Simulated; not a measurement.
# HCl: a trial structure relaxed

Where does HCl go from the start given, CoSn type (P6/mmm, No. 191)?

Computed with an electronic-structure code (DFT PBE, scalar-relativistic, plane waves, PAW, unless a step's input says otherwise).

**1. The starting structure**

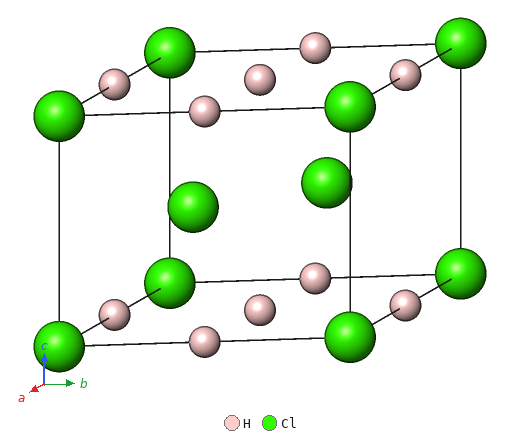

Start, viewed slightly off an axis; hydrogen pink, chlorine green. Atoms on the faces are drawn again on the opposite ones.

Structure file:

```cif
data_structure
_symmetry_space_group_name_H-M 'P6/mmm'
_symmetry_Int_Tables_number 191
_cell_length_a 5.5227
_cell_length_b 5.5227
_cell_length_c 4.4558
_cell_angle_alpha 90.000
_cell_angle_beta 90.000
_cell_angle_gamma 120.000
_cell_volume 117.70
loop_
_atom_site_label
_atom_site_type_symbol
_atom_site_symmetry_multiplicity
_atom_site_Wyckoff_symbol
_atom_site_fract_x
_atom_site_fract_y
_atom_site_fract_z
_atom_site_occupancy
H1 H 3 f 0.50000 0.00000 0.00000 1
Cl1 Cl 1 a 0.00000 0.00000 0.00000 1
Cl2 Cl 2 d 0.33333 0.66667 0.50000 1
```

This is candidate A: CoSn type (P6/mmm, No. 191).

**2. Quick check of gap, pressure and forces (candidate A)**

The input, input.yaml:

```yaml
crystal:
  lattice:
    - [5.5227176359, 0.0, 0.0]
    - [-2.7613588179, 4.7828137706, 0.0]
    - [0.0, 0.0, 4.4558290017]
  atoms:
    - { symbol: H, position: [0.5, 0.0, 0.0] }
    - { symbol: H, position: [0.5, 0.5, 0.0] }
    - { symbol: H, position: [0.0, 0.5, 0.0] }
    - { symbol: Cl, position: [0.0, 0.0, 0.0] }
    - { symbol: Cl, position: [0.3333333333, 0.6666666667, 0.5] }
    - { symbol: Cl, position: [0.6666666667, 0.3333333333, 0.5] }
basis:
  ecutwfc: 420
kpoints:
  mp_grid: { grid: [6, 6, 4] }
hamiltonian:
  xc: pbe
scf:
  occupations: { method: gaussian, width: 0.1 }
  lower_state_search: "off"
output:
  forces: true
  stress: true
  eigenvalues: true
```

Started as:

```console
dft run input.yaml --threads 1 --pin off --max-ram 2560MiB --backend cpu --events-out ev --progress --plain --runs-dir out
```

What it wrote, cut to the lines that bear on the results:

```text
Warning: RAYON_NUM_THREADS=1 ignored (pool sized by the plan → 1); use --threads N
[...]
Pseudopotentials: kind: paw
Pseudopotential: H, paw, valence charge 1, recommended cutoff 420 eV (normal), H.paw
Pseudopotential: Cl, paw, valence charge 7, recommended cutoff 420 eV (normal), Cl.paw
Functional definition: PBE
[...]
Crystal: 6 atoms, lattice volume = 117.697 Å³
Basis set: ecut = 420 eV, 2301 PW (Γ), exchange–correlation on 80×80×60 points (8 copies of the dense FFT grid, shifted against one another)
Bands: 18, of which v1, the nominal top of the filled ones, is band 12 counted from 1 (11 counted from 0)
Symmetry: 24 space group operations
Space group: P6/mmm (ITA 191), of the structure as read, at distance tolerance 4.9e-5 Å
[...]
--- Forces (eV/Å), atoms counted from 1 ---
  atom   1  H     -0.00000000     0.00000000     0.00000000
  atom   2  H      0.00000000     0.00000000     0.00000000
  atom   3  H      0.00000000     0.00000000     0.00000000
  atom   4  Cl     0.00000000     0.00000000     0.00000000
  atom   5  Cl     0.00000000    -0.00000000     0.00000000
  atom   6  Cl     0.00000000     0.00000000     0.00000000
[...]
--- Stress (GPa, compression-positive) ---
       -5.108234       0.000000       0.000000
        0.000000      -5.108234       0.000000
        0.000000       0.000000     -11.531940
  P = ⅓ Tr σ = -7.2495 GPa (-72.495 kbar)
--- Band table (eV; the first three rows and the last of 21) ---
  k-point 0: bands = ["-14.5065", "-13.7260", "-13.6578", "-3.3068", "-3.3068", "-2.7133", "-2.5498", "-2.3248", "-2.3248", "-1.7558", "-1.1360", "-0.8319", "-0.8319", "0.1824", "0.1824", "7.2568", "7.5231", "9.8909"]
[...]
```

Run time: 5.1 s. Hardware: 1 thread of Arm Neoverse N1, shared host; peak memory 0.33 GiB.

From the probe: pressure -7.2 GPa, largest force 0.00 eV/Å, gap on this mesh none (metal). With stress or forces this large, a rough relaxation on a coarse mesh goes ahead of the careful one.

**3. Rough relaxation on the coarse mesh (candidate A)**

Edit input.yaml of step 2 so:

```diff
@@ -25 +25,6 @@
   eigenvalues: true
+relax:
+  adjacent_minimum: "off"
+  f_tol: 0.04
+  max_steps: 70
+  cell: { stress_tol: 0.4 }
```

Started as:

```console
dft run input.yaml --threads 1 --pin off --max-ram 2560MiB --backend cpu --events-out ev --progress --plain --runs-dir out
```

What it wrote:

```text
Warning: RAYON_NUM_THREADS=1 ignored (pool sized by the plan → 1); use --threads N
Engine: dft, aarch64-unknown-linux-gnu
[... 4 set-up lines as earlier in the session ...]
  parameter kappa = 0.804
  parameter beta = 0.06672455060314922
  exchange = pbe_x(kappa = kappa, mu = beta*pi^2/3)
  correlation = pbe_c(beta = beta)
Crystal: 6 atoms, lattice volume = 117.697 Å³
Basis set: ecut = 420 eV, 2301 PW (Γ), exchange–correlation on 80×80×60 points (8 copies of the dense FFT grid, shifted against one another)
Bands: 18, of which v1, the nominal top of the filled ones, is band 12 counted from 1 (11 counted from 0)
[... 2 set-up lines as earlier in the session ...]
k-points: 21 of 144
Non-local potential: H, projectors of the file, l = 0: 2, l = 1: 1
Non-local potential: Cl, projectors of the file, l = 0: 2, l = 1: 2, l = 2: 2
PAW form: soft (Blöchl's): semilocal exchange-correlation on the pseudo side does not see the compensation charge
PAW one-centre angular grid: H, 110 points (default); XC on 64 Gauss nodes
PAW one-centre angular grid: Cl, 110 points (default); XC on 64 Gauss nodes
Initial density: superposition of atomic densities (neutral atoms: chi_scale 0, normalization atom), corrected by the library's trained network
Initial wavefunctions: pseudopotential atomic-orbital guess
Functional: x = pbe(κ = 0.804, μ = 0.2195149727645171), c = pbe(β = 0.06672455060314922)
SCF iter   1: F=—  HF=-3278.201965 eV  |F-HF|=—  |Δ(HF+E_count)|=         —  Δρ=1.46e-2  dr2=4.33e-1  ethr=1.77e-3  ⟨swp⟩=7.8  Hψ=1898  notcnv=0
preconditioner: auto → LDOS  [metal: Δε(μ)=0.040 eV  Ē_g=9.665 eV  σ=0.100 eV  W_gap=0.21  n_scr=20 (ndim 8)  ℏωp=16.8 eV  f_vac=0.017  D(μ)=4.44/eV (n_scr^D=26)  β→1.0]
SCF iter   2: F=—  HF=-3278.159221 eV  |F-HF|=—  |Δ(HF+E_count)|=   4.27e-2  Δρ=4.33e-3  dr2=5.35e-2  ethr=1.77e-3  ⟨swp⟩=2.0  Hψ=588  notcnv=0  defer=6
SCF iter   3: F=—  HF=-3278.157402 eV  |F-HF|=—  |Δ(HF+E_count)|=   1.82e-3  Δρ=2.11e-3  dr2=8.79e-3  ethr=2.23e-4  ⟨swp⟩=2.2  Hψ=524  notcnv=0  defer=24
SCF iter   4: F=—  HF=-3278.156509 eV  |F-HF|=—  |Δ(HF+E_count)|=   8.93e-4  Δρ=8.45e-4  dr2=1.43e-3  ethr=3.66e-5  ⟨swp⟩=1.0  Hψ=436  notcnv=0  defer=16
SCF iter   5: F=—  HF=-3278.156343 eV  |F-HF|=—  |Δ(HF+E_count)|=   1.65e-4  Δρ=2.36e-4  dr2=1.04e-4  ethr=5.95e-6  ⟨swp⟩=1.0  Hψ=355  notcnv=0  defer=16
SCF iter   6: F=—  HF=-3278.156339 eV  |F-HF|=—  |Δ(HF+E_count)|=   4.14e-6  Δρ=4.66e-5  dr2=3.14e-6  ethr=4.32e-7  ⟨swp⟩=1.0  Hψ=355  notcnv=0  defer=16
SCF iter   7: F=—  HF=-3278.156353 eV  |F-HF|=—  |Δ(HF+E_count)|=   1.38e-5  Δρ=5.92e-6  dr2=5.73e-8  ethr=4.17e-10  ⟨swp⟩=8.0  Hψ=2004  notcnv=0
SCF iter   8: F=-3278.156353 eV  HF=-3278.156353 eV  |F-HF|=1.35e-8  |Δ(HF+E_count)|=   1.95e-8  Δρ=2.52e-6  dr2=1.62e-8  ethr=2.39e-10  ⟨swp⟩=2.2  Hψ=1300  notcnv=0
SCF 1 converged in 8 iterations: F = -3278.156353 eV  dr2 = 1.62e-8
relax step   1: F+E_penalty+E_count = -3278.15635305 eV  Δ(F+E_penalty+E_count) = +0.000e0 eV  max|allowed force component| = 1.018e-16 eV/Å  Δτ_max = 0.0000 Å  P = -7.249 GPa  Ω = 117.697 Å³  (8 SCF iters, dr2 threshold 1.00e-7 eV, accepted)
Crystal: 6 atoms, lattice volume = 107.592 Å³
Basis set: ecut = 420 eV, 2073 PW (Γ), exchange–correlation on 80×80×60 points (8 copies of the dense FFT grid, shifted against one another)
Initial density: handed on by an earlier stage of this run
Initial wavefunctions: those handed on with the density
iter 1 solved again at ethr=1.69e-4 eV; its pass at ethr=3.10e-3 eV (dr2=4.05e-2 eV) is discarded
SCF iter   1: F=—  HF=-3278.729733 eV  |F-HF|=—  |Δ(HF+E_count)|=         —  Δρ=5.25e-3  dr2=5.03e-2  ethr=1.69e-4  ⟨swp⟩=1.0  Hψ=2401  notcnv=0
eigensolver tolerance schedule calibrated: the retry pair's looser diagonalisation under-reported the residual by θ = 0.19 (0.15/decade); ethr = c·dr2/N_el runs at the constant in force after the calibration composes with the one it found (an armed cap, an earlier calibration), c = 4.2e-2
preconditioner: auto → Kerker (q_TF=auto, 2.125 Å⁻¹)  [metal: Δε(μ)=0.040 eV  Ē_g=9.917 eV  σ=0.100 eV  W_gap=0.22  n_scr=20 (ndim 8)  ℏωp=17.5 eV  f_vac=0.005  D(μ)=4.68/eV (n_scr^D=44)]
SCF iter   2: F=—  HF=-3278.724932 eV  |F-HF|=—  |Δ(HF+E_count)|=   4.80e-3  Δρ=2.75e-3  dr2=1.38e-2  ethr=8.88e-5  ⟨swp⟩=1.0  Hψ=378  notcnv=0
SCF iter   3: F=—  HF=-3278.723269 eV  |F-HF|=—  |Δ(HF+E_count)|=   1.66e-3  Δρ=3.27e-4  dr2=1.29e-4  ethr=2.45e-5  ⟨swp⟩=1.0  Hψ=388  notcnv=0
SCF iter   4: F=—  HF=-3278.723356 eV  |F-HF|=—  |Δ(HF+E_count)|=   8.68e-5  Δρ=6.76e-5  dr2=9.31e-6  ethr=2.29e-7  ⟨swp⟩=2.1  Hψ=581  notcnv=0
SCF iter   5: F=—  HF=-3278.723358 eV  |F-HF|=—  |Δ(HF+E_count)|=   2.32e-6  Δρ=3.58e-5  dr2=2.43e-6  ethr=1.65e-8  ⟨swp⟩=2.0  Hψ=576  notcnv=0
SCF iter   6: F=-3278.723359 eV  HF=-3278.723359 eV  |F-HF|=6.11e-8  |Δ(HF+E_count)|=   4.64e-7  Δρ=9.55e-6  dr2=1.71e-7  ethr=1.06e-9  ⟨swp⟩=2.7  Hψ=1422  notcnv=0
the search or the solves at the SCF's close seem to have found levels that the self-consistency loop had missed (the run counts 1). By its estimate they hold under 1e-12 electrons; where the run keeps them, the occupations were computed again with them
SCF 2 converged in 6 iterations: F = -3278.723359 eV  dr2 = 1.71e-7
relax step   2: F+E_penalty+E_count = -3278.72335888 eV  Δ(F+E_penalty+E_count) = -5.670e-1 eV  max|allowed force component| = 1.388e-16 eV/Å  Δτ_max = 0.0000 Å  P = -7.170 GPa  Ω = 107.592 Å³  energy of the carried Pulay correction = +1.935e-3 eV  (6 SCF iters, dr2 threshold 6.00e-7 eV, accepted)
Crystal: 6 atoms, lattice volume = 99.333 Å³
Basis set: ecut = 420 eV, 1903 PW (Γ), exchange–correlation on 80×80×60 points (8 copies of the dense FFT grid, shifted against one another)
iter 1 solved again at ethr=7.89e-5 eV; its pass at ethr=3.10e-3 eV (dr2=1.89e-2 eV) is discarded
SCF iter   1: F=—  HF=-3279.269930 eV  |F-HF|=—  |Δ(HF+E_count)|=         —  Δρ=3.87e-3  dr2=2.44e-2  ethr=7.89e-5  ⟨swp⟩=1.7  Hψ=2446  notcnv=0
eigensolver tolerance schedule calibrated: the retry pair's looser diagonalisation under-reported the residual by θ = 0.22 (0.14/decade); ethr = c·dr2/N_el runs at the constant in force after the calibration composes with the one it found (an armed cap, an earlier calibration), c = 5.1e-2
preconditioner: auto → Kerker (q_TF=auto, 2.153 Å⁻¹)  [metal: Δε(μ)=0.030 eV  Ē_g=10.219 eV  σ=0.100 eV  W_gap=0.17  n_scr=20 (ndim 8)  ℏωp=18.3 eV  f_vac=0.000  D(μ)=3.61/eV (n_scr^D=26)]
SCF iter   2: F=—  HF=-3279.267210 eV  |F-HF|=—  |Δ(HF+E_count)|=   2.72e-3  Δρ=2.17e-3  dr2=7.87e-3  ethr=5.14e-5  ⟨swp⟩=1.0  Hψ=378  notcnv=0
SCF iter   3: F=—  HF=-3279.266020 eV  |F-HF|=—  |Δ(HF+E_count)|=   1.19e-3  Δρ=2.70e-4  dr2=1.06e-4  ethr=1.66e-5  ⟨swp⟩=1.7  Hψ=476  notcnv=0
SCF iter   4: F=—  HF=-3279.266040 eV  |F-HF|=—  |Δ(HF+E_count)|=   2.01e-5  Δρ=6.30e-5  dr2=7.62e-6  ethr=2.23e-7  ⟨swp⟩=2.0  Hψ=580  notcnv=0
SCF iter   5: F=—  HF=-3279.266042 eV  |F-HF|=—  |Δ(HF+E_count)|=   2.16e-6  Δρ=2.56e-5  dr2=1.13e-6  ethr=1.60e-8  ⟨swp⟩=2.4  Hψ=577  notcnv=0
SCF iter   6: F=-3279.266042 eV  HF=-3279.266042 eV  |F-HF|=5.33e-8  |Δ(HF+E_count)|=   5.00e-7  Δρ=6.30e-6  dr2=6.54e-8  ethr=1.26e-9  ⟨swp⟩=5.5  Hψ=1699  notcnv=0
SCF 3 converged in 6 iterations: F = -3279.266042 eV  dr2 = 6.54e-8
relax step   3: F+E_penalty+E_count = -3279.26604242 eV  Δ(F+E_penalty+E_count) = -5.427e-1 eV  max|allowed force component| = 1.095e-16 eV/Å  Δτ_max = 0.0000 Å  P = -6.831 GPa  Ω = 99.333 Å³  energy of the carried Pulay correction = +3.642e-3 eV  (6 SCF iters, dr2 threshold 6.00e-7 eV, accepted)
[... from here on, the SCF cycles and remarks between the steps are left out ...]
relax step   4: F+E_penalty+E_count = -3279.79353249 eV  Δ(F+E_penalty+E_count) = -5.275e-1 eV  max|allowed force component| = 6.322e-17 eV/Å  Δτ_max = 0.0000 Å  P = -6.252 GPa  Ω = 92.458 Å³  energy of the carried Pulay correction = +5.159e-3 eV  (6 SCF iters, dr2 threshold 6.00e-7 eV, accepted)
relax step   5: F+E_penalty+E_count = -3280.31398817 eV  Δ(F+E_penalty+E_count) = -5.205e-1 eV  max|allowed force component| = 1.388e-16 eV/Å  Δτ_max = 0.0000 Å  P = -5.260 GPa  Ω = 86.487 Å³  energy of the carried Pulay correction = +6.555e-3 eV  (6 SCF iters, dr2 threshold 6.00e-7 eV, accepted)
relax step   6: F+E_penalty+E_count = -3280.83756493 eV  Δ(F+E_penalty+E_count) = -5.236e-1 eV  max|allowed force component| = 1.203e-16 eV/Å  Δτ_max = 0.0000 Å  P = -4.134 GPa  Ω = 81.406 Å³  energy of the carried Pulay correction = +7.802e-3 eV  (7 SCF iters, dr2 threshold 6.00e-7 eV, accepted)
relax step   7: F+E_penalty+E_count = -3281.38041357 eV  Δ(F+E_penalty+E_count) = -5.428e-1 eV  max|allowed force component| = 6.322e-17 eV/Å  Δτ_max = 0.0000 Å  P = -3.190 GPa  Ω = 77.020 Å³  energy of the carried Pulay correction = +8.924e-3 eV  (8 SCF iters, dr2 threshold 6.00e-7 eV, accepted)
relax step   8: F+E_penalty+E_count = -3281.83501912 eV  Δ(F+E_penalty+E_count) = -4.546e-1 eV  max|allowed force component| = 1.110e-16 eV/Å  Δτ_max = 0.0000 Å  P = -1.277 GPa  Ω = 73.011 Å³  energy of the carried Pulay correction = +9.990e-3 eV  (6 SCF iters, dr2 threshold 6.00e-7 eV, accepted)
relax step   9: F+E_penalty+E_count = -3281.88147931 eV  Δ(F+E_penalty+E_count) = -4.646e-2 eV  max|allowed force component| = 1.280e-16 eV/Å  Δτ_max = 0.0000 Å  P = +2.249 GPa  Ω = 69.136 Å³  energy of the carried Pulay correction = +1.106e-2 eV  (6 SCF iters, dr2 threshold 6.00e-7 eV, accepted)
relax step  10: F+E_penalty+E_count = -3281.92940390 eV  Δ(F+E_penalty+E_count) = -4.792e-2 eV  max|allowed force component| = 7.401e-17 eV/Å  Δτ_max = 0.0000 Å  P = -0.386 GPa  Ω = 72.051 Å³  energy of the carried Pulay correction = +1.023e-2 eV  (6 SCF iters, dr2 threshold 6.00e-7 eV, accepted)
relax step  11: F+E_penalty+E_count = -3281.93018376 eV  Δ(F+E_penalty+E_count) = -7.799e-4 eV  max|allowed force component| = 1.665e-16 eV/Å  Δτ_max = 0.0000 Å  P = -0.001 GPa  Ω = 71.536 Å³  energy of the carried Pulay correction = +1.038e-2 eV  (6 SCF iters, dr2 threshold 5.65e-7 eV, accepted)
Basis set: ecut = 420 eV, 1395 PW (Γ), exchange–correlation on 80×80×40 points (8 copies of the dense FFT grid, shifted against one another)
Initial wavefunctions: pseudopotential atomic-orbital guess (no wavefunctions were taken with the density)
iter 1 solved again at ethr=1.92e-7 eV; its pass at ethr=3.10e-3 eV (dr2=4.61e-5 eV) is discarded
SCF iter   1: F=—  HF=-3281.926756 eV  |F-HF|=—  |Δ(HF+E_count)|=         —  Δρ=2.49e-4  dr2=5.09e-6  ethr=1.92e-7  ⟨swp⟩=2.7  Hψ=2836  notcnv=0
preconditioner: auto → none  [metal: Δε(μ)=0.013 eV  Ē_g=11.848 eV  σ=0.100 eV  W_gap=0.07  n_scr=8 (ndim 8)  ℏωp=21.5 eV  f_vac=0.000  D(μ)=1.34/eV (n_scr^D=6)]
SCF iter   2: F=—  HF=-3281.926758 eV  |F-HF|=—  |Δ(HF+E_count)|=   1.80e-6  Δρ=1.27e-4  dr2=1.24e-6  ethr=2.12e-8  ⟨swp⟩=2.2  Hψ=531  notcnv=0
SCF iter   3: F=—  HF=-3281.926773 eV  |F-HF|=—  |Δ(HF+E_count)|=   1.54e-5  Δρ=3.36e-6  dr2=4.17e-9  ethr=5.17e-9  ⟨swp⟩=2.0  Hψ=598  notcnv=0
iter 4 did not close the SCF: its close was put off for the readings that it lacked (scf_convergence_deferred on its scf_iter line)
SCF iter   4: F=-3281.926773 eV  HF=-3281.926773 eV  |F-HF|=1.56e-10  |Δ(HF+E_count)|=   5.15e-9  Δρ=5.40e-7  dr2=1.09e-10  ethr=1.74e-11  ⟨swp⟩=2.1  Hψ=590  notcnv=0
iter 5 did not close the SCF: its close was put off for the readings that it lacked (scf_convergence_deferred on its scf_iter line)
SCF iter   5: F=-3281.926773 eV  HF=-3281.926773 eV  |F-HF|=4.55e-12  |Δ(HF+E_count)|=  2.00e-10  Δρ=8.44e-8  dr2=1.74e-12  ethr=1.00e-12  ⟨swp⟩=2.4  Hψ=629  notcnv=0
SCF iter   6: F=-3281.926773 eV  HF=-3281.926773 eV  |F-HF|=9.09e-13  |Δ(HF+E_count)|=  3.64e-12  Δρ=1.51e-8  dr2=1.25e-13  ethr=1.00e-12  ⟨swp⟩=1.0  Hψ=840  notcnv=0
SCF 12 converged in 6 iterations: F = -3281.926773 eV  dr2 = 1.25e-13
relax step  12: F+E_penalty+E_count = -3281.92677322 eV  Δ(F+E_penalty+E_count) = +3.411e-3 eV  max|allowed force component| = 1.742e-16 eV/Å  Δτ_max = 0.0000 Å  P = -0.027 GPa  Ω = 71.536 Å³  stress off target by 3.20e-2 GPa  SCF on the basis re-selected at this cell (its energy is not comparable with the rows above)  (6 SCF iters)
basis re-selected at this cell: Δ(F+E_penalty+E_count) = +3.411e-3 eV, ΔP = -0.026 GPa vs the last step (what re-selecting the basis moved, of the pressure what is left beyond the Pulay correction that the steps carried, after the strain that the cell walked since its last selection, with what the two solves' SCF thresholds leave and, on support functions, any second-order correction that the steps lacked; it is no measure of the basis error at this ecutwfc). The dense FFT grid was sized anew with the basis: this SCF ran on 40×40×20 points, the steps before it on 40×40×30, so part of this shift can come from that change (see relax.cell in the input reference). This SCF's stress stands 3.20e-2 GPa from its target on what of the cell is left free (relax.cell.stress_tol is 4.00e-1 GPa) and its largest allowed force component is 1.74e-16 eV/Å (relax.f_tol is 4.00e-2 eV/Å): within both
SCF converged after 6 iterations
Free energy (F): -3281.926773 eV
Harris-Foulkes:  -3281.926773 eV  (|F-HF|=9.09e-13)
Internal energy: -3281.920045 eV  (E = F + TS)
E sigma→0 (E₀):  -3281.923409 eV
Entropy (-TS):   -0.006728 eV (-1.121 meV/atom)
Fermi energy:    4.089314 eV
--- Per-component energies (eV) ---
  E_band       = -44.894360
  E_kinetic    = 511.919097
  E_local      = -580.081460  (includes V_loc(G=0)·N_el)
  E_nonlocal   = 89.043040
  E_hartree    = 159.525923
  E_xc         = -343.069683
  E_vxc        = -394.443306  (∫ρ·V_xc dr)
  E_paw        = -1977.590896  (= ΣΔE_a)
  E_vpaw       = 9.618225  (= ΣTr[D̂ρ^β])
  E_aug_tail   = -0.001799  (compensation charges beyond the density's cutoff)
  E_ewald      = -1141.664268
  E_smearing   = -0.006728  (= −TS)
  E_closure    = 0.000000  (closes the sum)
  Σ components = -3281.926773   (vs F -3281.926773, Δ=0.00e0)
--- Forces (eV/Å), atoms counted from 1 ---
  atom   1  H      0.00000000     0.00000000     0.00000000
  atom   2  H     -0.00000000    -0.00000000     0.00000000
  atom   3  H      0.00000000     0.00000000     0.00000000
  atom   4  Cl     0.00000000     0.00000000     0.00000000
  atom   5  Cl     0.00000000    -0.00000000     0.00000000
  atom   6  Cl    -0.00000000     0.00000000     0.00000000
  max |Σ_I F_I| component: 9.25e-18 eV/Å
--- Stress (GPa, compression-positive) ---
       -0.031971      -0.000000       0.000000
       -0.000000      -0.031971       0.000000
        0.000000       0.000000      -0.018311
  P = ⅓ Tr σ = -0.0274 GPa (-0.274 kbar)
--- Band table (eV; the first three rows and the last of 21) ---
  k-point 0: bands = ["-12.4997", "-11.0614", "-10.0013", "-2.4013", "-2.4013", "0.3076", "0.3076", "3.1771", "3.1771", "3.4844", "4.1313", "4.5583", "5.2661", "8.2454", "8.2454", "12.8047", "14.5363", "14.8030"]
  k-point 1: bands = ["-11.7516", "-10.4831", "-9.5004", "-1.4178", "-1.4178", "-0.9910", "1.0467", "1.0467", "1.2273", "2.4101", "3.3068", "3.3068", "5.9526", "5.9526", "7.4330", "14.3732", "14.3732", "15.0276"]
  k-point 2: bands = ["-10.6375", "-9.7441", "-8.9877", "-3.6202", "-1.0323", "0.2078", "0.6740", "0.6740", "2.5279", "2.5279", "2.6728", "2.6728", "2.7771", "2.7771", "8.8930", "13.0740", "13.0740", "13.7730"]
  k-point 20: bands = ["-10.2150", "-10.2150", "-8.9352", "-2.8728", "-2.8728", "-0.5426", "1.2321", "1.6140", "1.6140", "2.7242", "2.8740", "2.8740", "3.0355", "6.3036", "6.3036", "13.7009", "13.7009", "14.3428"]
--- Relaxed structure (11 steps of the walk, 11 accepted, 1 SCFs on fresh bases) ---
  F+E_penalty+E_count = -3281.92677322 eV   max|allowed force component| = 1.742e-16 eV/Å   (the final SCF, on the basis selected at the relaxed cell)
  cell:  # Å, volume = 71.5358 Å³
    - [5.430035904680287, -2.8382935920336427e-11, 0.0]
    - [-2.7150179523155633, 4.7025490369289376, 0.0]
    - [0.0, 0.0, 2.8014783443258886]
  atoms:
    - { symbol: H, position: [0.4999999999999999, 0.0, 0.0] }
    - { symbol: H, position: [0.4999999999999999, 0.49999999999999983, 0.0] }
    - { symbol: H, position: [2.7755575615628914e-17, 0.4999999999999999, 0.0] }
    - { symbol: Cl, position: [-4.0233494960063234e-35, -2.579650661317503e-35, 0.0] }
    - { symbol: Cl, position: [0.33333333333333326, 0.6666666666666665, 0.49999999999999983] }
    - { symbol: Cl, position: [0.6666666666666666, 0.3333333333333332, 0.49999999999999983] }
```

Run time: 54 s. Hardware: 1 thread of Arm Neoverse N1, shared host; peak memory 0.35 GiB.

Relaxation path:

| step | E - E(step 1) (eV/cell) | largest force component (eV/Å) | pressure (GPa) | volume (Å³) |
| --- | --- | --- | --- | --- |
| 1 | 0.0000 | 0.0000 | -7.25 | 117.70 |
| 2 | -0.5670 | 0.0000 | -7.17 | 107.59 |
| 3 | -1.1097 | 0.0000 | -6.83 | 99.33 |
| 4 | -1.6372 | 0.0000 | -6.25 | 92.46 |
| 5 | -2.1576 | 0.0000 | -5.26 | 86.49 |
| 6 | -2.6812 | 0.0000 | -4.13 | 81.41 |
| 7 | -3.2241 | 0.0000 | -3.19 | 77.02 |
| 8 | -3.6787 | 0.0000 | -1.28 | 73.01 |
| 9 | -3.7251 | 0.0000 | 2.25 | 69.14 |
| 10 | -3.7731 | 0.0000 | -0.39 | 72.05 |
| 11 | -3.7738 | 0.0000 | 0.00 | 71.54 |
| 12 | -3.7704 | 0.0000 | -0.03 | 71.54 |

Step 1 is the start. Step 12 repeats the geometry before it on a plane-wave basis chosen anew for that cell, so its energy need not be comparable with the rows above.

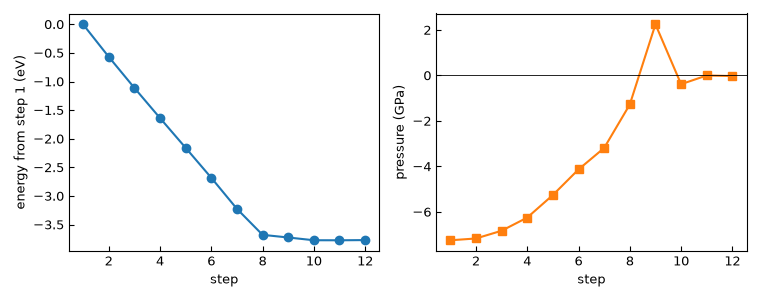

Energy and pressure along the relaxation.

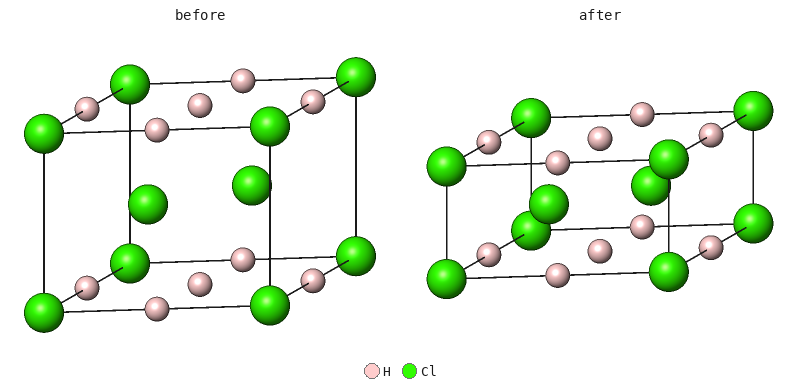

The structure before (left) and after (right) the relaxation, drawn at the same scale.

|  | before | after | change |
| --- | --- | --- | --- |
| a (Å) | 5.523 | 5.430 | -1.7 % |
| b (Å) | 5.523 | 5.430 | -1.7 % |
| c (Å) | 4.456 | 2.801 | -37.1 % |
| volume (Å³/atom) | 19.62 | 11.92 | -39.2 % |
| shortest distance (Å) | 2.740 | 2.102 | -23.3 % |
| space group (0.01 Å) | P6/mmm | P6/mmm | same |

The run keeps the 24 symmetry operations of the start, so it could not have lowered the symmetry.

[end of part 1 of 3]
